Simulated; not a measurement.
**Ge$_{2}$H: single-point calculation**

Ge$_{2}$H (slab, 3 atoms in the cell), computed with DFT PBE+D3(BJ), scalar-relativistic, plane waves, PAW, PAW set soft_1, spin-polarised.

Figures and captions count atoms from 1; the log counts them from 0 in places.

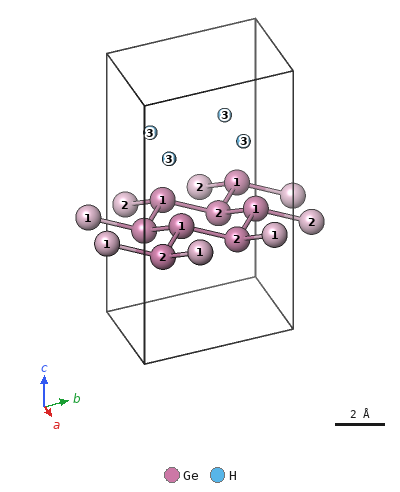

*The input geometry (ball-and-stick view of the 2 × 2 repeat of the cell, with the vacuum cut short, seen slightly off an axis; neighbours outside the cell are drawn fainter; atoms are numbered from 1 in the order of the input). An atom can appear more than once, as a periodic image.*

## The input
```yaml
crystal:
  lattice:
    - [4.0226895335, 0.0, 0.0]
    - [-2.0113447668, 3.4837513276, 0.0]
    - [0.0, 0.0, 17.6842610211]
  atoms:
    - { symbol: Ge, position: [0.3333333333, 0.6666666667, 0.2648830514] }
    - { symbol: Ge, position: [0.6666666667, 0.3333333333, 0.2261898303] }
    - { symbol: H, position: [0.5555555556, 0.4444444444, 0.4497932377], spin: 1.0 }
basis:
  ecutwfc: 420
kpoints:
  mp_grid: { grid: [9, 9, 1] }
hamiltonian:
  xc: pbe
  pseudopotentials: { kind: paw, paw: { folder: soft_1 } }
  dispersion: d3bj
scf:
  occupations: { method: gaussian, width: 0.1 }
output:
  forces: true
  eigenvalues: true
  populations: true
  write_density: true
  write_potential: true
  elf: true
  volumetric_format: npy
magnetization:
  spin_polarized: true
efield:
  axis: 3
  dipole_correction: true
  ramp_width: 0.04
```

Command:
```bash
dft run input.yaml --threads 1 --pin off --max-ram 3072MiB --backend cpu --events-out ev --progress --plain --runs-dir out
```

## Output
```
Engine: dft, x86_64-unknown-linux-gnu
Pseudopotentials: kind: paw
Pseudopotential: Ge, paw, valence charge 14, recommended cutoff 420 eV (normal), [file]
Pseudopotential: H, paw, valence charge 1, recommended cutoff 420 eV (normal), [file]
Functional definition: PBE
  parameter kappa = 0.804
  parameter beta = 0.06672455060314922
  exchange = pbe_x(kappa = kappa, mu = beta*pi^2/3)
  correlation = pbe_c(beta = beta)
Crystal: 3 atoms, lattice volume = 247.828 Å³
Basis set: ecut = 420 eV, 4895 PW (Γ), exchange–correlation on 54×54×240 points (8 copies of the dense FFT grid, shifted against one another)
Bands: 19, of which v1, the nominal top of the filled ones, is band 15 counted from 1 (14 counted from 0)
Symmetry: 2 space group operations
k-points: 25 of 81 (time reversal used)
Non-local potential: Ge, projectors of the file, l = 0: 2, l = 1: 2, l = 2: 3, l = 3: 1
Non-local potential: H, projectors of the file, l = 0: 2, l = 1: 1
PAW form: soft (Blöchl's): semilocal exchange-correlation on the pseudo side does not see the compensation charge
PAW one-centre angular grid: Ge, 590 points (default); XC on 64 Gauss nodes
PAW one-centre angular grid: H, 110 points (default); XC on 64 Gauss nodes
Starting moments: Σ|m| = 1 μB on 1 of 3 sites
Initial wavefunctions: pseudopotential atomic-orbital guess
Functional: x = pbe(κ = 0.804, μ = 0.2195149727645171), c = pbe(β = 0.06672455060314922)
iter 1 solved again at ethr=1.87e-3 eV; its pass at ethr=3.10e-3 eV (dr2=5.41e-1 eV) is discarded
SCF iter   1: F=—  HF=-8603.089672 eV  |F-HF|=—  |Δ(HF+E_count)|=         —  Δρ=7.64e-3 (↑7.64e-3 ↓6.91e-3)  dr2=5.44e-1  dr2_m=8.38e-3  M=0.988 μB ∫|m|=0.999 μB  β_m=1.00  ethr=1.87e-3  p=0.000 e·Å  D=2.82e-6 V/Å  ΔV_dip=-0.00 eV  dr2_dipole=7.06e-5  V_vac-E_F(+/−)=5.55/5.55 eV  ⟨swp⟩=1.0  Hψ=6572  notcnv=0
efield: sawtooth ramp at fractional position 0.8180 (placed from the atoms, in the widest stretch of the axis that holds none; the zero of the levels goes with the place), width 0.0400; the density the first Hamiltonian is built on has a dipole p = 0.000 e·Å; the dipole correction subtracts the counter field D = 2.82e-6 V/Å, which shifts the + side's vacuum level by -0.00 eV against the − side's; the planar-averaged density in the ramp window peaks in size at 1.4e-6 e/Å³
preconditioner: auto → LDOS  [metal: Δε(μ)=0.054 eV  Ē_g=8.382 eV  σ=0.100 eV  W_gap=0.28  n_scr=28 (ndim 8)  ℏωp=7.1 eV  f_vac=0.639  D(μ)=0.51/eV (n_scr^D=2)]
spin=Collinear: LDOS preconditioning applied to the charge; magnetization (m = ρ↑ − ρ↓) channel mixes plain (no charge-response kernel on spin).
SCF iter   2: F=—  HF=-8603.020648 eV  |F-HF|=—  |Δ(HF+E_count)|=   6.90e-2  Δρ=5.10e-3 (↑5.10e-3 ↓4.71e-3)  dr2=2.41e-1  dr2_m=2.28e-3  M=0.989 μB ∫|m|=1.008 μB  β_m=1.00  ethr=1.87e-3  p=-0.002 e·Å  D=-1.74e-3 V/Å  ΔV_dip=0.03 eV  dr2_dipole=4.02e-6  V_vac-E_F(+/−)=5.23/5.20 eV  ⟨swp⟩=2.9  Hψ=1418  notcnv=0  defer=2  κ⁻¹=1.0e0(r=1)
SCF iter   3: F=—  HF=-8602.970765 eV  |F-HF|=—  |Δ(HF+E_count)|=   4.99e-2  Δρ=1.01e-3 (↑1.01e-3 ↓9.86e-4)  dr2=6.49e-3  dr2_m=1.80e-5  M=0.990 μB ∫|m|=1.012 μB  β_m=1.00  ethr=8.30e-4  p=-0.003 e·Å  D=-1.89e-3 V/Å  ΔV_dip=0.03 eV  dr2_dipole=3.55e-6  V_vac-E_F(+/−)=4.56/4.53 eV  ⟨swp⟩=3.7  Hψ=1910  notcnv=0  defer=6  κ⁻¹=2.6e-3(r=2)
SCF iter   4: F=—  HF=-8602.974015 eV  |F-HF|=—  |Δ(HF+E_count)|=   3.25e-3  Δρ=4.68e-4 (↑4.68e-4 ↓4.56e-4)  dr2=1.38e-3  dr2_m=8.83e-6  M=0.990 μB ∫|m|=1.016 μB  β_m=1.00  ethr=2.24e-5  p=-0.003 e·Å  D=-2.27e-3 V/Å  ΔV_dip=0.04 eV  dr2_dipole=6.69e-7  V_vac-E_F(+/−)=4.58/4.54 eV  ⟨swp⟩=2.3  Hψ=1661  notcnv=0  defer=20  κ⁻¹=8.6e-4(r=3)
SCF iter   5: F=—  HF=-8602.975136 eV  |F-HF|=—  |Δ(HF+E_count)|=   1.12e-3  Δρ=1.64e-4 (↑1.64e-4 ↓1.64e-4)  dr2=1.57e-4  dr2_m=1.18e-6  M=0.990 μB ∫|m|=1.018 μB  β_m=1.00  ethr=4.75e-6  p=-0.004 e·Å  D=-2.72e-3 V/Å  ΔV_dip=0.05 eV  dr2_dipole=1.29e-6  V_vac-E_F(+/−)=4.53/4.49 eV  ⟨swp⟩=2.1  Hψ=1125  notcnv=0  defer=20  κ⁻¹=1.2e-4(r=4)
SCF iter   6: F=—  HF=-8602.975961 eV  |F-HF|=—  |Δ(HF+E_count)|=   8.25e-4  Δρ=3.82e-5 (↑3.82e-5 ↓3.40e-5)  dr2=8.58e-6  dr2_m=5.24e-7  M=0.990 μB ∫|m|=1.019 μB  β_m=1.20  ethr=5.40e-7  p=-0.005 e·Å  D=-3.44e-3 V/Å  ΔV_dip=0.06 eV  dr2_dipole=1.46e-9  V_vac-E_F(+/−)=4.53/4.47 eV  ⟨swp⟩=2.0  Hψ=1222  notcnv=0  defer=20
Mixer restart at iter 6: flushing history
spin-set hold released at iteration 6 (site moments contracting): the magnetisation degrees of freedom join the quasi-Newton model from the next iteration; the mixer history was flushed
SCF iter   7: F=—  HF=-8602.976402 eV  |F-HF|=—  |Δ(HF+E_count)|=   4.41e-4  Δρ=2.56e-5 (↑2.56e-5 ↓2.37e-5)  dr2=3.78e-6  dr2_m=2.21e-7  M=0.990 μB ∫|m|=1.021 μB  β_m=0.61  ethr=2.96e-8  p=-0.005 e·Å  D=-3.48e-3 V/Å  ΔV_dip=0.06 eV  dr2_dipole=7.76e-8  V_vac-E_F(+/−)=4.53/4.47 eV  ⟨swp⟩=2.0  Hψ=1147  notcnv=0  defer=21
density mixer auto → msr1: a metal under ldos (density of states about μ 0.30 of a free-electron gas's, 28 screened modes)
SCF iter   8: F=—  HF=-8602.977462 eV  |F-HF|=—  |Δ(HF+E_count)|=   1.06e-3  Δρ=7.36e-6 (↑4.47e-6 ↓7.36e-6)  dr2=5.69e-7  dr2_m=2.80e-8  M=0.990 μB ∫|m|=1.023 μB  β_m=0.80  ethr=1.30e-8  p=-0.005 e·Å  D=-3.84e-3 V/Å  ΔV_dip=0.07 eV  dr2_dipole=1.19e-7  V_vac-E_F(+/−)=4.54/4.47 eV  ⟨swp⟩=3.9  Hψ=2028  notcnv=0  defer=21
SCF iter   9: F=—  HF=-8602.977499 eV  |F-HF|=—  |Δ(HF+E_count)|=   3.70e-5  Δρ=3.88e-6 (↑3.88e-6 ↓2.22e-6)  dr2=4.95e-8  dr2_m=1.48e-8  M=0.990 μB ∫|m|=1.023 μB  β_m=0.84  ethr=3.45e-10  p=-0.006 e·Å  D=-4.14e-3 V/Å  ΔV_dip=0.07 eV  dr2_dipole=9.98e-9  V_vac-E_F(+/−)=4.54/4.47 eV  ⟨swp⟩=15.7  Hψ=7845  notcnv=0
iter 10 met the thresholds in force, and the SCF goes on: an eigenvalue changes by 3.07 meV, over its tolerance of 0.50 meV (output.eigenvalues, Limitations)
SCF iter  10: F=-8602.977500 eV  HF=-8602.977500 eV  |F-HF|=2.77e-8  |Δ(HF+E_count)|=   6.50e-7  Δρ=1.16e-6 (↑1.16e-6 ↓1.05e-6)  dr2=1.03e-8  dr2_m=1.19e-9  M=0.990 μB ∫|m|=1.023 μB  β_m=0.84  ethr=1.71e-10  p=-0.006 e·Å  D=-4.19e-3 V/Å  ΔV_dip=0.07 eV  dr2_dipole=4.02e-11  V_vac-E_F(+/−)=4.54/4.47 eV  ⟨swp⟩=11.3  Hψ=6355  notcnv=0
iter 11 met the thresholds in force, and the SCF goes on: an eigenvalue changes by 1.23 meV, over its tolerance of 0.50 meV (output.eigenvalues, Limitations)
SCF iter  11: F=-8602.977500 eV  HF=-8602.977500 eV  |F-HF|=4.43e-9  |Δ(HF+E_count)|=   4.33e-8  Δρ=4.42e-7 (↑3.44e-7 ↓4.42e-7)  dr2=2.21e-9  dr2_m=1.06e-10  M=0.990 μB ∫|m|=1.023 μB  β_m=1.00  ethr=3.54e-11  p=-0.006 e·Å  D=-4.21e-3 V/Å  ΔV_dip=0.07 eV  dr2_dipole=2.17e-10  V_vac-E_F(+/−)=4.54/4.47 eV  ⟨swp⟩=6.3  Hψ=5565  notcnv=0
Mixer restart at iter 11: flushing history
SCF iter  12: F=-8602.977500 eV  HF=-8602.977500 eV  |F-HF|=1.29e-8  |Δ(HF+E_count)|=   1.18e-8  Δρ=6.19e-7 (↑5.46e-7 ↓6.19e-7)  dr2=1.02e-8  dr2_m=5.29e-11  M=0.990 μB ∫|m|=1.023 μB  ethr=7.64e-12  p=-0.006 e·Å  D=-4.22e-3 V/Å  ΔV_dip=0.07 eV  dr2_dipole=1.20e-9  V_vac-E_F(+/−)=4.54/4.47 eV  ⟨swp⟩=5.5  Hψ=5243  notcnv=0
SCF 1 converged in 12 iterations: F = -8602.977500 eV  dr2 = 1.02e-8
  greatest PAW one-centre occupation: 0.998 electrons in one spin orbital (limit 2), on the Ge atom at site 0 (counted from 0), in its partial waves of l = 2
```

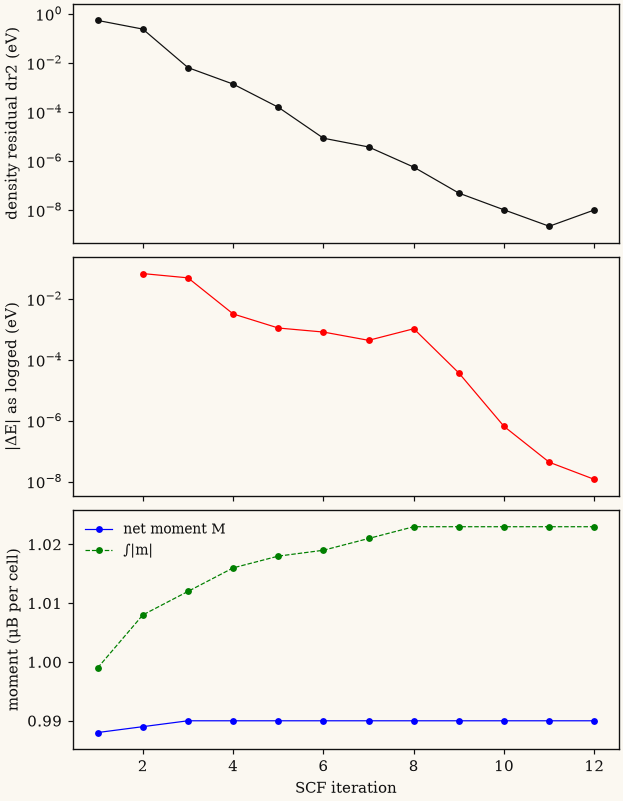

*Convergence of the self-consistent field: density residual dr2, size of the energy change and magnetic moment against the SCF iteration.*

The residual comes down, with one marked jump up, by a factor of about 5, at step 12. The net moment stays at 1.0 μB per cell.

```
WARN: The output density's exchange-correlation potential varies sharply where the density is thin. Do not read a vacuum level from v_tot or v_xc, or from such a field of the output density. On a cell that repeats whose density bears no net charge and no dipole along the vacuum's axis use v_es (v_loc + v_h of the components); under efield.dipole_correction with no amplitude use v_es + v_field, which holds any external_charges[].barrier, or the levels of the report's work_function block, which leave it out; under a non-zero efield.amplitude the vacuum is tilted and has no level; on a cell that repeats and bears such a dipole with no correction it is tilted too, and efield.dipole_correction with no amplitude gives each side of its ramp a level where efield: is served; in a cell that repeats whose density bears a net charge (total_charge, or a fill off its count) it is curved and has none; of a slab under crystal.periodic whose density bears no net charge use v_es, which has a level on each side, short of where the two are joined; of another it falls or rises all the way out and has none; of a slab beside external_charges read slab_vacuum_level instead, which it has where they leave it neutral. The grid or the basis barely resolves most such structure, and the values can differ between equally converged runs; as a rule a tighter scf.convergence.dr2_threshold does not remove it. Where the density itself ripples (under the LDA too) a higher basis.ecutwfc lessens it. The files hold the spikes' plane waves up to the density's cutoff. Files: v_tot_of_output_density and the like, and their columns of v_z.tsv (output.write_potential); v_xc_of_output_density and the like, and their columns of v_comp_z.tsv (output.write_potential_components). Measured: with its Gaussian average of σ = 0.25 Å subtracted twice, the exchange-correlation potential is over 0.1 eV at 788 of the grid points where the equally averaged density (valence and model cores) is under 1e-3 e/Å³, and 1.61 eV at the most among them, at an averaged density of 8.5e-4 e/Å³. The input density's (outcome.potential() and, of a run that writes arrays, v_tot and v_xc) is over 0.1 eV, so measured, at 788 points of its own thin density, 1.61 eV at the most. See output.write_potential in the manual, Limitations
SCF converged after 12 iterations
an eigenvalue changed by more than its tolerance at an iteration that met the thresholds in force, so the SCF went on 2 times, its first undamped step at iteration 11: the last check found none over its tolerance
Magnetization: 0.9897 μB (14.9949 up, 14.0051 down)
Absolute magnetization: 1.0231 μB (∫|ρ↑−ρ↓|, with the PAW one-centre terms)
Spin contamination: 0.0191 ħ² per cell (⟨S²⟩ above its minimum at these occupations)
Per-site moments (μB) at R_I (Å): [(-0.0021920276018465934, 0.9987461981909511), (0.007508716969590808, 0.9987461981909511), (0.9249532800327782, 1.4924428965477117)]
Free energy (F): -8602.977500 eV
Harris-Foulkes:  -8602.977500 eV  (|F-HF|=1.29e-8)
Internal energy: -8602.974989 eV  (E = F + TS)
E sigma→0 (E₀):  -8602.976244 eV
Entropy (-TS):   -0.002511 eV (-0.837 meV/atom)
Fermi energy:    -2.072057 eV
Dipole field:    D = -0.004182 V/Å  (p = -0.005727 e·Å, saw-weighted, corrected)
Work function:   Φ+ = 4.5429 eV   Φ− = 4.4690 eV
Levels:          The Fermi level and band energies are counted from a zero that moves with the ramp; work functions are not
--- Per-component energies (eV) ---
  E_band       = -589.793242
  E_kinetic    = 194.843016
  E_local      = -16103.764089  (includes V_loc(G=0)·N_el)
  E_nonlocal   = 432.604847
  E_hartree    = 7800.711018
  E_xc         = -149.949391
  E_vxc        = -138.328459  (∫ρ·V_xc dr)
  E_paw        = -4023.088598  (= ΣΔE_a)
  E_vpaw       = -576.382551  (= ΣTr[D̂ρ^β])
  E_aug_tail   = -0.000689  (compensation charges beyond the density's cutoff)
  E_efield     = 0.000012  (sawtooth field / dipole correction)
  E_vefield    = -0.183153  (∫n·V_field dr)
  E_ewald      = 3246.014742
  E_disp       = -0.345858  (pairwise vdW)
  E_smearing   = -0.002511  (= −TS)
  E_closure    = 0.000000  (closes the sum)
  Σ components = -8602.977500   (vs F -8602.977500, Δ=0.00e0)
--- Forces (eV/Å), atoms counted from 1 ---
  atom   1  Ge    -0.00048333     0.00027905     0.03800835
  atom   2  Ge     0.00562610    -0.00324823    -0.00129394
  atom   3  H     -0.00514263     0.00296910    -0.03674067
  max |Σ_I F_I| component: 2.63e-5 eV/Å
--- Band table (eV; the first three rows and the last of 50) ---
  k-point 0 ↑: bands = ["-26.5740", "-26.5738", "-26.5238", "-26.5236", "-26.5198", "-26.4507", "-26.3362", "-26.3361", "-26.3010", "-26.3009", "-13.3791", "-5.9030", "-5.1694", "-2.5134", "-2.5124", "-1.4583", "0.4943", "1.8340", "1.8342"]
  k-point 1 ↑: bands = ["-26.5803", "-26.5788", "-26.5343", "-26.5167", "-26.5050", "-26.4432", "-26.3499", "-26.3497", "-26.2924", "-26.2879", "-13.2431", "-5.9163", "-5.2551", "-3.6695", "-2.7825", "-0.3057", "0.5238", "1.7555", "2.2029"]
  k-point 2 ↑: bands = ["-26.5898", "-26.5869", "-26.5468", "-26.5037", "-26.4901", "-26.4232", "-26.3716", "-26.3702", "-26.2834", "-26.2683", "-12.8410", "-6.6408", "-5.3912", "-4.1206", "-3.3137", "-0.1448", "0.4761", "2.4158", "2.6121"]
  k-point 24 ↓: bands = ["-26.5942", "-26.5883", "-26.5714", "-26.4877", "-26.4831", "-26.4013", "-26.3923", "-26.3711", "-26.2844", "-26.2438", "-11.4791", "-9.2561", "-4.0256", "-3.3518", "-1.3194", "-0.3501", "1.4805", "3.4188", "4.5133"]
--- Löwdin populations: 3 sites ---
  site symbol       q [e]    m [muB]
     0     Ge     13.9686    -0.0236
     1     Ge     13.9604     0.0222
     2      H      0.9978     0.9884
  spilling = 0.002524 (of n_electrons = 29.000000)
```

## File populations.tsv
```
# site	symbol	l	j	q_up	q_dn
# orbitals = lowdin
# n_electrons = 29.000000
# spilling = 0.002524
0	Ge	0_4S	-	0.743421	0.743290
0	Ge	1_4P	-	1.232630	1.256423
0	Ge	2_3D	-	4.996426	4.996395
1	Ge	0_4S	-	0.744445	0.742441
1	Ge	1_4P	-	1.250444	1.230244
1	Ge	2_3D	-	4.996396	4.996426
2	H	0_1S	-	0.993109	0.004703
```

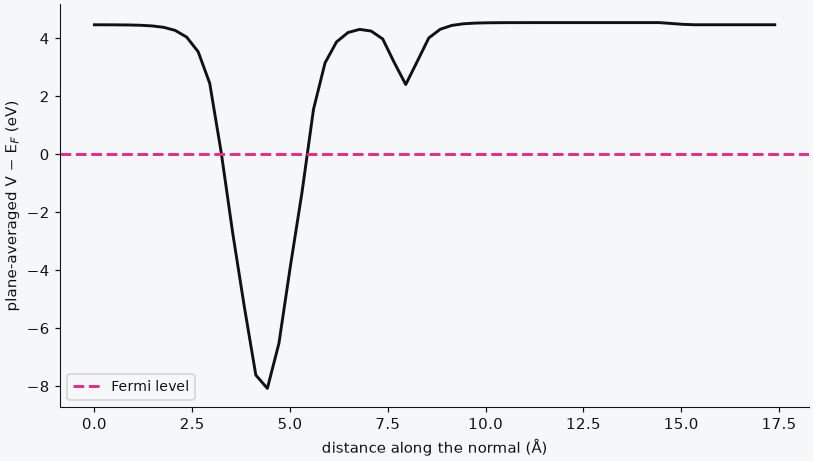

*Plane average of the electrostatic potential energy of an electron across the cell, from the Fermi level.*

The vacuum level lies 4.54 eV above the Fermi level on the upper side and 4.47 eV on the lower.

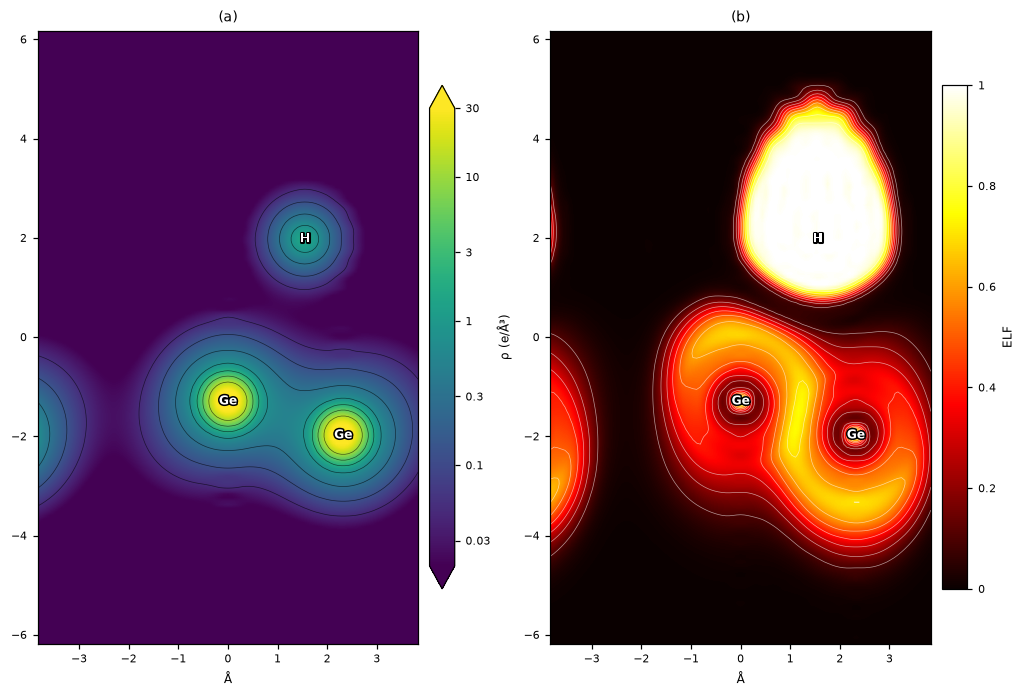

*(a) valence pseudo-density; (b) electron localisation function on the (110) plane of the calculation cell, a cut from vacuum to vacuum.*

Ge–Ge (2.42 Å): ρ at the midpoint is about 0.52 e/Å³; the ELF peaks at about 0.75 between the atoms, as expected for localised, shared-pair bonding. The density dies away to nearly zero in the vacuum. The strong features right at Ge lie inside the PAW spheres (semicore, d or f shells) and say nothing about bonding. The plotted fields are those of the smooth pseudo-waves, so they aren't physical inside the PAW spheres.

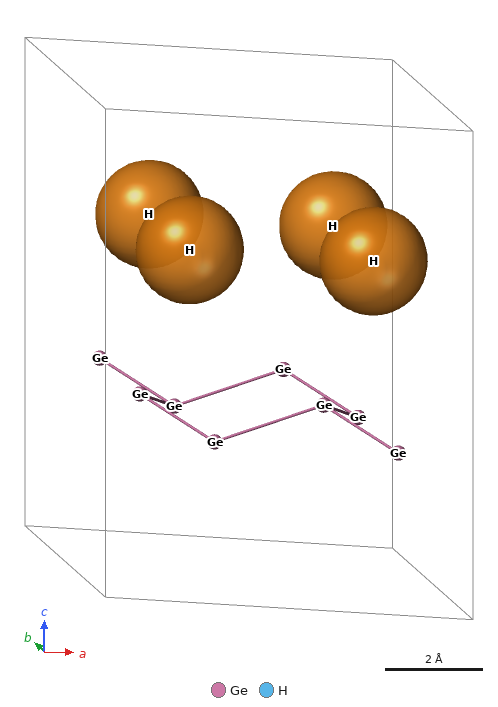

*Isosurfaces of the spin density at +0.03 (orange) and −0.03 e/Å³ (purple), seen slightly off an axis. Sticks mark near contacts.*

The largest spin moments sit on H: +0.9 μB in one cell of 3 atoms. The cell of the calculation (3 atoms) carries 1.0 μB net. Only one sign reaches the isovalue.

## Key numbers

| quantity | value |
| --- | --- |
| outcome | converged |
| electrons treated | 29 |
| free energy | −8602.9775 eV |
| vacuum level above the Fermi level, top face | 4.54 eV |
| vacuum level above the Fermi level, bottom face | 4.47 eV |
| Fermi energy | −2.072 eV |
| gap on the k-point mesh | 0.01 eV |
| net moment of the cell | 0.99 μB |
| integrated absolute moment | 1.02 μB |
| vacuum level above the Fermi level (upper face) | 4.54 eV |
| largest force (length of the vector) | 0.038 eV/Å |
| hardware | 1 thread of Intel Xeon @ 2.50GHz (Skylake/Cascade Lake), 189 GiB of memory available, shared host |
| wall time | 72 s |
| peak memory | 0.52 GiB |

## Notes

The program warns: the exchange-correlation potential is rough where the density is thin.
